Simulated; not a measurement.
# H: from a guess to a relaxed structure

Aim: relax a trial structure of H and see where it ends.

Method: DFT PBE, scalar-relativistic, plane waves, PAW.

## (1) The structure to begin with

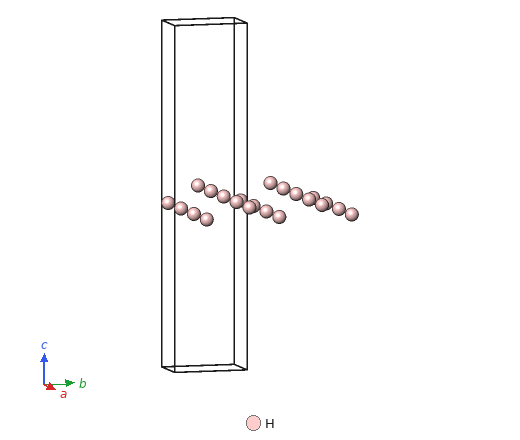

Start, viewed slightly off an axis; hydrogen pink. 4×2×1 cells are drawn. Atoms on the faces are drawn again on the opposite ones.

Coordinates:

```xyz
2
Lattice="2.0150 0.0000 0.0000 0.0000 3.2370 0.0000 0.0000 0.0000 15.0000" Properties=species:S:1:pos:R:3 pbc="T T F"
H     1.0075    0.0000    7.2092
H     0.0000    1.6185    7.7908
```

Recipe of the guess: thin slice cut from a crystal along (100). Lengths come from tabulated atomic sizes and are only a guess.

It is a sheet, periodic along a and b, with vacuum along c; volumes and pressures of the box carry no meaning, and space groups named for it are those of the box.

## (2) The guess as it stands, on a coarse mesh

The input, input.yaml:

```yaml
crystal:
  lattice:
    - [2.014999, 0.0, 0.0]
    - [0.0, 3.237, 0.0]
    - [0.0, 0.0, 15.0]
  atoms:
    - { symbol: H, position: [0.5, 0.0, 0.48061066] }
    - { symbol: H, position: [0.0, 0.5, 0.51938934] }
  periodic: [true, true, false]
basis:
  ecutwfc: 420
kpoints:
  mp_grid: { grid: [8, 6, 1] }
hamiltonian:
  xc: pbe
scf:
  occupations: { method: gaussian, width: 0.1 }
  lower_state_search: "off"
output:
  forces: true
  stress: true
  eigenvalues: true
```

Started as:

```sh
$ dft run input.yaml --threads 1 --pin off --max-ram 2048MiB --backend cpu --events-out ev --progress --plain --runs-dir out
```

The log of the run (excerpt; [...] marks lines left out):

```text
[...]
SCF converged after 6 iterations
Free energy (F): -28.348238 eV
[...]
E sigma→0 (E₀):  -28.345384 eV
Entropy (-TS):   -0.005709 eV (-2.854 meV/atom)
Fermi energy:    -5.782409 eV
[...]
--- Forces (eV/Å), atoms counted from 1 ---
  atom   1  H      0.00000000     0.00000000     0.75391563
  atom   2  H      0.00000000     0.00000000    -0.75391563
[...]
--- 2D stress c σ (N/m, compression-positive) ---
       -8.077951       0.000000       0.000000
        0.000000      -5.433093       0.000000
        0.000000       0.000000       0.000000
  P = ½ c Tr σ = -6.7555 N/m
--- Band table (eV; the first three rows and the last of 20) ---
  k-point 0: bands = ["-11.6019", "-3.9179", "-0.2692 (-0.2735°)", "-0.1772", "0.4966"]
[...]
  ° read free of the cell's end (the report's vacuum.weakly_bound_levels)
```

Wall time 1.9 s (1 thread of Arm Neoverse V1, shared host); peak memory 0.28 GiB.

From the probe: largest force 0.75 eV/Å, gap on this mesh none (metal). A guess like this is first relaxed loosely on the coarse mesh.

## (3) Coarse relaxation

Changes to input.yaml since step 2:

```diff
@@ -22 +22,6 @@
   eigenvalues: true
+relax:
+  adjacent_minimum: "off"
+  f_tol: 0.04
+  max_steps: 70
+  cell: { stress_2d_tol: 0.16 }
```

Started as:

```sh
$ dft run input.yaml --threads 1 --pin off --max-ram 2048MiB --backend cpu --events-out ev --progress --plain --runs-dir out
```

The log of the run:

```text
Warning: crystal.periodic: the lattice vector that does not repeat stood 0.000° off the slab's normal, 15.000 Å along it as the deck builds it. The run solves the slab on a vector along the normal, 24.963 Å long, with every atom where it was (on the deck's vector they left 14.42 Å outside them, and the widest stretch free of ions among them is 0.58 Å). A fractional position that the run reports is one of the run's cell, which starts as this one, and not of the deck's: it goes into a deck with that cell's vectors. The slab on that cell runs as it stands in a deck that lists each atom with its symbol and moment, types crystal.periodic and leaves out crystal.checkpoint, crystal.saddle_side, crystal.structure_sha256, crystal.space_group, crystal.setting, crystal.reduce_to_primitive, crystal.supercell, crystal.defects and each atom's wyckoff. Where those keys changed the vectors of the plane, lay the indices of each lattice_plane and lattice_line anew on these rows. Along the normal they count this vector already. An outside_sphere can name other atoms there (type this run's as sites). In the order of the run's atom list the slab is: crystal.lattice: [[2.014999, 0.0, 0.0], [0.0, 3.237, 0.0], [0.0, 0.0, 24.9633604]]; position: [0.49999999999999994, 0.0, 0.28878964147791575]; position: [0.0, 0.49999999999999994, 0.3120909995755219];
Warning: RAYON_NUM_THREADS=1 ignored (pool sized by the plan → 1); use --threads N
crystal.periodic: the lattice vector that does not repeat stood 0.000° off the slab's normal, 15.000 Å along it as the deck builds it. The run solves the slab on a vector along the normal, 24.963 Å long, with every atom where it was (on the deck's vector they left 14.42 Å outside them, and the widest stretch free of ions among them is 0.58 Å). A fractional position that the run reports is one of the run's cell, which starts as this one, and not of the deck's: it goes into a deck with that cell's vectors. The slab on that cell runs as it stands in a deck that lists each atom with its symbol and moment, types crystal.periodic and leaves out crystal.checkpoint, crystal.saddle_side, crystal.structure_sha256, crystal.space_group, crystal.setting, crystal.reduce_to_primitive, crystal.supercell, crystal.defects and each atom's wyckoff. Where those keys changed the vectors of the plane, lay the indices of each lattice_plane and lattice_line anew on these rows. Along the normal they count this vector already. An outside_sphere can name other atoms there (type this run's as sites). In the order of the run's atom list the slab is: crystal.lattice: [[2.014999, 0.0, 0.0], [0.0, 3.237, 0.0], [0.0, 0.0, 24.9633604]]; position: [0.49999999999999994, 0.0, 0.28878964147791575]; position: [0.0, 0.49999999999999994, 0.3120909995755219];
Engine: dft, aarch64-unknown-linux-gnu
Pseudopotentials: kind: paw
Pseudopotential: H, paw, valence charge 1, recommended cutoff 420 eV (normal), H.paw
Functional definition: PBE
  parameter kappa = 0.804
  parameter beta = 0.06672455060314922
  exchange = pbe_x(kappa = kappa, mu = beta*pi^2/3)
  correlation = pbe_c(beta = beta)
Crystal: 2 atoms, lattice volume = 162.825 Å³
Basis set: ecut = 420 eV, 3251 PW (Γ), exchange–correlation on 30×48×360 points (8 copies of the dense FFT grid, shifted against one another)
Bands: 5, of which v1, the nominal top of the filled ones, is band 1 counted from 1 (0 counted from 0)
Symmetry: 8 space group operations
Space group: Pmmn (ITA 59), of the structure as read, at distance tolerance 5.5e-5 Å
k-points: 20 of 48
Non-local potential: H, projectors of the file, l = 0: 2, l = 1: 1
PAW form: soft (Blöchl's): semilocal exchange-correlation on the pseudo side does not see the compensation charge
PAW one-centre angular grid: H, 110 points (default); XC on 64 Gauss nodes
Initial density: superposition of atomic densities (neutral atoms: chi_scale 0, normalization atom), corrected by the library's trained network
Initial wavefunctions: pseudopotential atomic-orbital guess
Functional: x = pbe(κ = 0.804, μ = 0.2195149727645171), c = pbe(β = 0.06672455060314922)
SCF iter   1: F=—  HF=-28.341026 eV  |F-HF|=—  |Δ(HF+E_count)|=         —  Δρ=7.81e-4  dr2=1.99e-3  ethr=1.77e-3  ⟨swp⟩=5.7  Hψ=1059  notcnv=0
preconditioner: auto → LDOS  [insulator: Δε(μ)=0.140 eV  Ē_g=10.225 eV  σ=0.100 eV  W_gap=0.62  n_scr=10 (ndim 8)  ℏωp=4.1 eV  f_vac=0.821  D(μ)=1.14/eV (n_scr^D=8)  ε∞_Penn≈1.2  β→1.0]
SCF iter   2: F=—  HF=-28.348159 eV  |F-HF|=—  |Δ(HF+E_count)|=   7.13e-3  Δρ=2.36e-4  dr2=6.58e-5  ethr=9.97e-5  ⟨swp⟩=3.6  Hψ=379  notcnv=0
SCF iter   3: F=—  HF=-28.348232 eV  |F-HF|=—  |Δ(HF+E_count)|=   7.28e-5  Δρ=8.04e-5  dr2=9.27e-6  ethr=3.29e-6  ⟨swp⟩=2.4  Hψ=192  notcnv=0
SCF iter   4: F=—  HF=-28.348238 eV  |F-HF|=—  |Δ(HF+E_count)|=   6.03e-6  Δρ=8.33e-6  dr2=2.17e-7  ethr=4.64e-7  ⟨swp⟩=1.8  Hψ=168  notcnv=0
iter 5 did not close the SCF: its close was put off for the readings that it lacked (scf_convergence_deferred on its scf_iter line)
SCF iter   5: F=-28.348238 eV  HF=-28.348238 eV  |F-HF|=6.39e-9  |Δ(HF+E_count)|=   3.02e-7  Δρ=1.01e-6  dr2=2.14e-9  ethr=1.09e-8  ⟨swp⟩=1.7  Hψ=167  notcnv=0
iter 6 did not close the SCF: its close was put off until two iterations running show no level that it waits for move by more than its bar (scf_convergence_deferred on its scf_iter line)
SCF iter   6: F=-28.348238 eV  HF=-28.348238 eV  |F-HF|=3.90e-10  |Δ(HF+E_count)|=   6.12e-9  Δρ=1.27e-7  dr2=2.71e-11  ethr=1.07e-10  ⟨swp⟩=4.3  Hψ=758  notcnv=0
SCF iter   7: F=-28.348238 eV  HF=-28.348238 eV  |F-HF|=8.99e-12  |Δ(HF+E_count)|=  3.88e-10  Δρ=1.62e-8  dr2=4.11e-13  ethr=1.36e-12  ⟨swp⟩=1.0  Hψ=308  notcnv=0
SCF 1 converged in 7 iterations: F = -28.348238 eV  dr2 = 4.11e-13
relax step   1: F+E_penalty+E_count = -28.34823814 eV  Δ(F+E_penalty+E_count) = +0.000e0 eV  max|allowed force component| = 7.539e-1 eV/Å  Δτ_max = 0.0000 Å  P = -6.756 N/m  Ω = 162.825 Å³  fix = [c, alpha, beta]  reactions: c +0.000 N/m  (7 SCF iters, dr2 threshold 1.00e-7 eV, accepted)
Crystal: 2 atoms, lattice volume = 156.129 Å³
Basis set: ecut = 420 eV, 3107 PW (Γ), exchange–correlation on 30×48×360 points (8 copies of the dense FFT grid, shifted against one another)
Initial density: handed on by an earlier stage of this run
Initial wavefunctions: those handed on with the density
iter 1 solved again at ethr=1.28e-4 eV; its pass at ethr=3.10e-3 eV (dr2=2.57e-3 eV) is discarded
SCF iter   1: F=—  HF=-28.693826 eV  |F-HF|=—  |Δ(HF+E_count)|=         —  Δρ=1.92e-3  dr2=2.58e-3  ethr=1.28e-4  ⟨swp⟩=1.1  Hψ=1320  notcnv=0
preconditioner: auto → LDOS  [insulator: Δε(μ)=0.118 eV  Ē_g=10.822 eV  σ=0.100 eV  W_gap=0.55  n_scr=10 (ndim 8)  ℏωp=4.2 eV  f_vac=0.822  D(μ)=1.29/eV (n_scr^D=8)  ε∞_Penn≈1.2  β→1.0]
SCF iter   2: F=—  HF=-28.696902 eV  |F-HF|=—  |Δ(HF+E_count)|=   3.08e-3  Δρ=2.65e-4  dr2=8.31e-5  ethr=1.28e-4  ⟨swp⟩=2.6  Hψ=176  notcnv=0
SCF iter   3: F=—  HF=-28.697136 eV  |F-HF|=—  |Δ(HF+E_count)|=   2.34e-4  Δρ=3.90e-5  dr2=2.02e-6  ethr=4.16e-6  ⟨swp⟩=1.8  Hψ=176  notcnv=0
iter 4 did not close the SCF: its close was put off until two iterations running show no level that it waits for move by more than its bar (scf_convergence_deferred on its scf_iter line)
SCF iter   4: F=-28.697142 eV  HF=-28.697142 eV  |F-HF|=1.07e-7  |Δ(HF+E_count)|=   6.34e-6  Δρ=4.31e-6  dr2=2.63e-8  ethr=1.00e-8  ⟨swp⟩=8.7  Hψ=803  notcnv=0
iter 5 did not close the SCF: its close was put off until two iterations running show no level that it waits for move by more than its bar (scf_convergence_deferred on its scf_iter line)
SCF iter   5: F=-28.697142 eV  HF=-28.697142 eV  |F-HF|=7.66e-9  |Δ(HF+E_count)|=   1.05e-7  Δρ=3.83e-7  dr2=1.29e-10  ethr=1.31e-9  ⟨swp⟩=3.0  Hψ=563  notcnv=0
SCF iter   6: F=-28.697142 eV  HF=-28.697142 eV  |F-HF|=9.96e-11  |Δ(HF+E_count)|=   7.60e-9  Δρ=4.18e-8  dr2=1.60e-12  ethr=6.47e-12  ⟨swp⟩=1.8  Hψ=476  notcnv=0
SCF 2 converged in 6 iterations: F = -28.697142 eV  dr2 = 1.60e-12
relax step   2: F+E_penalty+E_count = -28.69714219 eV  Δ(F+E_penalty+E_count) = -3.489e-1 eV  max|allowed force component| = 3.201e-1 eV/Å  Δτ_max = 0.1985 Å  P = -7.493 N/m  Ω = 156.129 Å³  energy of the carried Pulay correction = +7.762e-4 eV  fix = [c, alpha, beta]  reactions: c +0.000 N/m  (6 SCF iters, dr2 threshold 2.00e-7 eV, accepted)
Crystal: 2 atoms, lattice volume = 143.345 Å³
Basis set: ecut = 420 eV, 2731 PW (Γ), exchange–correlation on 30×48×360 points (8 copies of the dense FFT grid, shifted against one another)
iter 1 solved again at ethr=1.44e-4 eV; its pass at ethr=3.10e-3 eV (dr2=2.88e-3 eV) is discarded
SCF iter   1: F=—  HF=-28.980016 eV  |F-HF|=—  |Δ(HF+E_count)|=         —  Δρ=1.52e-3  dr2=2.91e-3  ethr=1.44e-4  ⟨swp⟩=1.1  Hψ=1246  notcnv=0
preconditioner: auto → LDOS  [insulator: Δε(μ)=0.332 eV  Ē_g=11.507 eV  σ=0.100 eV  W_gap=0.75  n_scr=10 (ndim 8)  ℏωp=4.4 eV  f_vac=0.820  D(μ)=0.75/eV (n_scr^D=6)  ε∞_Penn≈1.1  β→1.0]
SCF iter   2: F=—  HF=-28.980287 eV  |F-HF|=—  |Δ(HF+E_count)|=   2.70e-4  Δρ=3.53e-4  dr2=2.47e-4  ethr=1.44e-4  ⟨swp⟩=1.8  Hψ=142  notcnv=0
SCF iter   3: F=—  HF=-28.980446 eV  |F-HF|=—  |Δ(HF+E_count)|=   1.59e-4  Δρ=7.41e-5  dr2=1.01e-5  ethr=1.23e-5  ⟨swp⟩=2.5  Hψ=146  notcnv=0
SCF iter   4: F=—  HF=-28.980452 eV  |F-HF|=—  |Δ(HF+E_count)|=   6.24e-6  Δρ=1.07e-5  dr2=1.25e-7  ethr=1.00e-8  ⟨swp⟩=7.4  Hψ=832  notcnv=0
iter 5 did not close the SCF: its close was put off until two iterations running show no level that it waits for move by more than its bar (scf_convergence_deferred on its scf_iter line)
SCF iter   5: F=-28.980452 eV  HF=-28.980452 eV  |F-HF|=1.26e-8  |Δ(HF+E_count)|=   5.44e-7  Δρ=9.26e-7  dr2=6.29e-10  ethr=6.23e-9  ⟨swp⟩=4.2  Hψ=653  notcnv=0
iter 6 did not close the SCF: its close was put off until two iterations running show no level that it waits for move by more than its bar (scf_convergence_deferred on its scf_iter line)
SCF iter   6: F=-28.980452 eV  HF=-28.980452 eV  |F-HF|=9.24e-10  |Δ(HF+E_count)|=   1.19e-8  Δρ=1.52e-7  dr2=2.50e-11  ethr=3.15e-11  ⟨swp⟩=2.2  Hψ=514  notcnv=0
SCF iter   7: F=-28.980452 eV  HF=-28.980452 eV  |F-HF|=9.52e-12  |Δ(HF+E_count)|=  9.21e-10  Δρ=1.20e-8  dr2=1.15e-13  ethr=1.25e-12  ⟨swp⟩=1.1  Hψ=283  notcnv=0
SCF 3 converged in 7 iterations: F = -28.980452 eV  dr2 = 1.15e-13
relax step   3: F+E_penalty+E_count = -28.98045240 eV  Δ(F+E_penalty+E_count) = -2.833e-1 eV  max|allowed force component| = 1.052e-1 eV/Å  Δτ_max = 0.1190 Å  P = -7.797 N/m  Ω = 143.345 Å³  energy of the carried Pulay correction = +2.353e-3 eV  fix = [c, alpha, beta]  reactions: c +0.000 N/m  (7 SCF iters, dr2 threshold 2.00e-7 eV, accepted)
[... from here on, the SCF cycles and remarks between the steps are left out ...]
relax step   4: F+E_penalty+E_count = -29.23919074 eV  Δ(F+E_penalty+E_count) = -2.587e-1 eV  max|allowed force component| = 9.488e-2 eV/Å  Δτ_max = 0.0048 Å  P = -7.799 N/m  Ω = 130.559 Å³  energy of the carried Pulay correction = +4.067e-3 eV  fix = [c, alpha, beta]  reactions: c +0.000 N/m  (6 SCF iters, dr2 threshold 2.00e-7 eV, accepted)
relax step   5: F+E_penalty+E_count = -29.48245010 eV  Δ(F+E_penalty+E_count) = -2.433e-1 eV  max|allowed force component| = 2.477e-2 eV/Å  Δτ_max = 0.0167 Å  P = -7.426 N/m  Ω = 118.308 Å³  energy of the carried Pulay correction = +5.857e-3 eV  fix = [c, alpha, beta]  reactions: c +0.000 N/m  (7 SCF iters, dr2 threshold 2.00e-7 eV, accepted)
relax step   6: F+E_penalty+E_count = -29.70264481 eV  Δ(F+E_penalty+E_count) = -2.202e-1 eV  max|allowed force component| = 1.890e-2 eV/Å  Δτ_max = 0.0016 Å  P = -6.326 N/m  Ω = 105.669 Å³  energy of the carried Pulay correction = +7.875e-3 eV  fix = [c, alpha, beta]  reactions: c +0.000 N/m  (7 SCF iters, dr2 threshold 2.00e-7 eV, accepted)
relax step   7: F+E_penalty+E_count = -29.86320441 eV  Δ(F+E_penalty+E_count) = -1.606e-1 eV  max|allowed force component| = 1.883e-2 eV/Å  Δτ_max = 0.0002 Å  P = -4.178 N/m  Ω = 94.122 Å³  energy of the carried Pulay correction = +9.889e-3 eV  fix = [c, alpha, beta]  reactions: c +0.000 N/m  (7 SCF iters, dr2 threshold 2.00e-7 eV, accepted)
relax step   8: F+E_penalty+E_count = -29.93230657 eV  Δ(F+E_penalty+E_count) = -6.910e-2 eV  max|allowed force component| = 5.321e-3 eV/Å  Δτ_max = 0.0045 Å  P = -0.400 N/m  Ω = 83.448 Å³  energy of the carried Pulay correction = +1.191e-2 eV  fix = [c, alpha, beta]  reactions: c +0.000 N/m  (7 SCF iters, dr2 threshold 2.00e-7 eV, accepted)
relax step   9: F+E_penalty+E_count = -29.93264211 eV  Δ(F+E_penalty+E_count) = -3.355e-4 eV  max|allowed force component| = 1.651e-4 eV/Å  Δτ_max = 0.0009 Å  P = +0.044 N/m  Ω = 82.499 Å³  energy of the carried Pulay correction = +1.210e-2 eV  fix = [c, alpha, beta]  reactions: c +0.000 N/m  (6 SCF iters, dr2 threshold 2.00e-7 eV, accepted)
relax step  10: F+E_penalty+E_count = -29.93305142 eV  Δ(F+E_penalty+E_count) = -4.093e-4 eV  max|allowed force component| = 1.134e-4 eV/Å  Δτ_max = 0.0000 Å  P = +0.005 N/m  Ω = 82.592 Å³  energy of the carried Pulay correction = +1.208e-2 eV  fix = [c, alpha, beta]  reactions: c +0.000 N/m  (5 SCF iters, dr2 threshold 2.00e-7 eV, accepted)
Basis set: ecut = 420 eV, 1673 PW (Γ), exchange–correlation on 20×32×360 points (8 copies of the dense FFT grid, shifted against one another)
Initial wavefunctions: pseudopotential atomic-orbital guess (no wavefunctions were taken with the density)
iter 1 solved again at ethr=4.51e-7 eV; its pass at ethr=3.10e-3 eV (dr2=9.01e-6 eV) is discarded
SCF iter   1: F=—  HF=-29.928243 eV  |F-HF|=—  |Δ(HF+E_count)|=         —  Δρ=3.48e-4  dr2=8.92e-6  ethr=4.51e-7  ⟨swp⟩=3.4  Hψ=1346  notcnv=0
preconditioner: auto → LDOS  [insulator: Δε(μ)=1.005 eV  Ē_g=16.003 eV  σ=0.100 eV  W_gap=0.75  n_scr=10 (ndim 8)  ℏωp=5.8 eV  f_vac=0.842  D(μ)=0.75/eV (n_scr^D=10)  ε∞_Penn≈1.1  β→1.0]
SCF iter   2: F=—  HF=-29.928313 eV  |F-HF|=—  |Δ(HF+E_count)|=   6.92e-5  Δρ=1.47e-5  dr2=4.76e-8  ethr=4.46e-7  ⟨swp⟩=1.8  Hψ=120  notcnv=0
SCF iter   3: F=—  HF=-29.928314 eV  |F-HF|=—  |Δ(HF+E_count)|=   1.40e-6  Δρ=2.26e-6  dr2=5.53e-9  ethr=2.38e-9  ⟨swp⟩=1.8  Hψ=120  notcnv=0
iter 4 met the thresholds in force, and the SCF goes on: an eigenvalue changes by 8.19 meV, over its tolerance of 1.05 meV (output.eigenvalues, Limitations)
SCF iter   4: F=-29.928314 eV  HF=-29.928314 eV  |F-HF|=9.79e-9  |Δ(HF+E_count)|=   3.57e-8  Δρ=3.03e-7  dr2=6.21e-11  ethr=9.15e-12  ⟨swp⟩=6.2  Hψ=747  notcnv=0
SCF iter   5: F=-29.928314 eV  HF=-29.928314 eV  |F-HF|=1.39e-11  |Δ(HF+E_count)|=   9.78e-9  Δρ=2.04e-8  dr2=1.06e-13  ethr=3.10e-12  ⟨swp⟩=4.0  Hψ=604  notcnv=0
SCF 11 converged in 5 iterations: F = -29.928314 eV  dr2 = 1.06e-13
relax step  11: F+E_penalty+E_count = -29.92831411 eV  Δ(F+E_penalty+E_count) = +4.737e-3 eV  max|allowed force component| = 1.135e-4 eV/Å  Δτ_max = 0.0000 Å  P = -0.058 N/m  Ω = 82.592 Å³  fix = [c, alpha, beta]  reactions: c +0.000 N/m  stress off target by 1.03e-1 N/m on what of the cell is left free  SCF on the basis re-selected at this cell (its energy is not comparable with the rows above)  (5 SCF iters)
basis re-selected at this cell: Δ(F+E_penalty+E_count) = +4.737e-3 eV, ΔP = -0.063 N/m vs the last step (what re-selecting the basis moved, of the pressure what is left beyond the Pulay correction that the steps carried, after the strain that the cell walked since its last selection, with what the two solves' SCF thresholds leave and, on support functions, any second-order correction that the steps lacked; it is no measure of the basis error at this ecutwfc). The dense FFT grid was sized anew with the basis: this SCF ran on 10×16×180 points, the steps before it on 15×24×180, so part of this shift can come from that change (see relax.cell in the input reference). This SCF's stress stands 1.03e-1 N/m from its target on what of the cell is left free (relax.cell.stress_2d_tol is 1.60e-1 N/m) and its largest allowed force component is 1.13e-4 eV/Å (relax.f_tol is 4.00e-2 eV/Å): within both
SCF converged after 5 iterations
an eigenvalue changed by more than its tolerance at an iteration that met the thresholds in force, so the SCF went on 1 time: the last check found none over its tolerance
Free energy (F): -29.928314 eV
Harris-Foulkes:  -29.928314 eV  (|F-HF|=1.39e-11)
Internal energy: -29.924569 eV  (E = F + TS)
E sigma→0 (E₀):  -29.926442 eV
Entropy (-TS):   -0.003745 eV (-1.873 meV/atom)
Fermi energy:    -2.863954 eV
--- Per-component energies (eV) ---
  E_band       = -19.354096
  E_kinetic    = 25.611236
  E_local      = -650.718457  (includes V_loc(G=0)·N_el)
  E_nonlocal   = 2.546645
  E_hartree    = 313.399214
  E_xc         = -17.447636
  E_vxc        = -22.622806  (∫ρ·V_xc dr)
  E_paw        = -0.779691  (= ΣΔE_a)
  E_vpaw       = -0.967260  (= ΣTr[D̂ρ^β])
  E_aug_tail   = -0.001883  (compensation charges beyond the density's cutoff)
  E_ewald      = 297.466002
  E_smearing   = -0.003745  (= −TS)
  E_closure    = 0.000000  (closes the sum)
  Σ components = -29.928314   (vs F -29.928314, Δ=0.00e0)
--- Forces (eV/Å), atoms counted from 1 ---
  atom   1  H      0.00000000     0.00000000     0.00011350
  atom   2  H      0.00000000    -0.00000000    -0.00011350
  max |Σ_I F_I| component: 0.00e0 eV/Å
--- 2D stress c σ (N/m, compression-positive) ---
       -0.013006      -0.000000       0.000000
       -0.000000      -0.103370       0.000000
        0.000000       0.000000       0.000000
  P = ½ c Tr σ = -0.0582 N/m
--- Band table (eV; the first three rows and the last of 20) ---
  k-point 0: bands = ["-16.6493", "-1.9762 (-1.9762°)", "-0.1269 (-0.1387°)", "0.2982", "0.5316"]
  k-point 1: bands = ["-15.8384", "-1.1472 (-1.1472°)", "0.7017 (0.6901°)", "1.1275", "1.3606"]
  k-point 2: bands = ["-13.4110", "-3.8210", "1.3397 (1.3397°)", "3.1875", "3.6152"]
  k-point 19: bands = ["3.5806", "3.5806", "12.5761", "12.5761", "22.5521"]
  ° read free of the cell's end (the report's vacuum.weakly_bound_levels)
--- Relaxed structure (10 steps of the walk, 10 accepted, 1 SCFs on fresh bases) ---
  F+E_penalty+E_count = -29.92831411 eV   max|allowed force component| = 1.135e-4 eV/Å   (the final SCF, on the basis selected at the relaxed cell)
  cell:  # Å, volume = 82.5917 Å³
    - [1.4739548940747853, 0.0, 0.0]
    - [0.0, 2.244653261420035, 0.0]
    - [0.0, 0.0, 24.9633604]
  atoms:
    - { symbol: H, position: [0.49999999999999983, 0.0, 0.3004394931249609] }
    - { symbol: H, position: [0.0, 0.49999999999999983, 0.3004411479284767] }
```

Run time: 22 s. Hardware: 1 thread of Arm Neoverse V1, shared host; peak memory 0.3 GiB.

Relaxation path:

```tsv
step	energy from step 1 (eV/cell)	largest force component (eV/Å)	area (Å²)
1	0.0000	0.7539	6.523
2	-0.3489	0.3201	6.254
3	-0.6322	0.1052	5.742
4	-0.8910	0.0949	5.230
5	-1.1342	0.0248	4.739
6	-1.3544	0.0189	4.233
7	-1.5150	0.0188	3.770
8	-1.5841	0.0053	3.343
9	-1.5844	0.0002	3.305
10	-1.5848	0.0001	3.309
11	-1.5801	0.0001	3.309
```

Step 1 is the start. The plane-wave basis is chosen anew at step 11, where the geometry repeats and the energy can jump. The program itself set the box along c to 25.0 Å, to cut off the images.

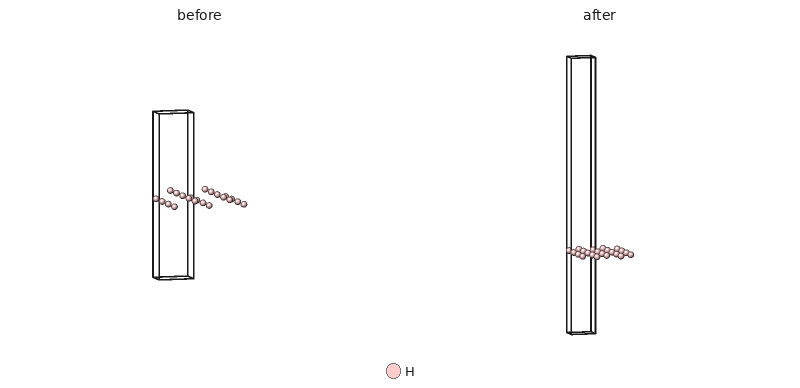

The sheet before (left) and after (right) the relaxation, at one scale.

```tsv
	before	after
a (Å)	2.015	1.474
b (Å)	3.237	2.245
γ (°)	90.0	90.0
area (Å²/atom)	3.26	1.65
thickness between outermost nuclei (Å)	0.58	0.00
shortest distance (Å)	1.993	1.343
layer group	pmmn (No. 46)	cmmm (No. 47)
```

(Part 1 of 2 ends here.)
